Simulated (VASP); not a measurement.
# Ga₂Se₂ bilayer: electron bands

Ga₂Se₂ bilayer; a = 3.777 Å in the plane. The plot shows bands computed with PBE in VASP (a plane-wave cutoff of 300 eV and 12 × 12 × 1 k-points). Dots are the computed points. Zero is the top of the valence band.

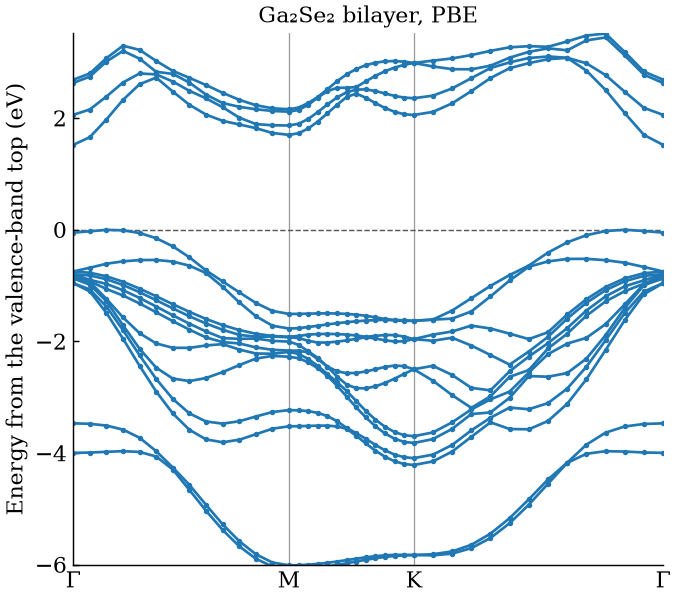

On the lines shown, the highest filled state is between Γ and K (about 15 % of the way from Γ), the lowest empty one at Γ. The gap between them is 1.52 eV and indirect; the smallest vertical gap is 1.57 eV, at Γ. Another maximum, between Γ and M (about 15 % of the way from Γ), lies only 2 meV lower. PBE as a rule gives too small a gap, so the measured one is probably larger. Spin–orbit coupling isn't included.

The run (VASP, SCF, bands and DOS, PBE+D3(BJ), GaSe, 8 atoms, k-mesh 12×12×1, cutoff 300 eV) took 95 s on 4 MPI ranks of AMD EPYC 7R43 (Zen 3), shared host.
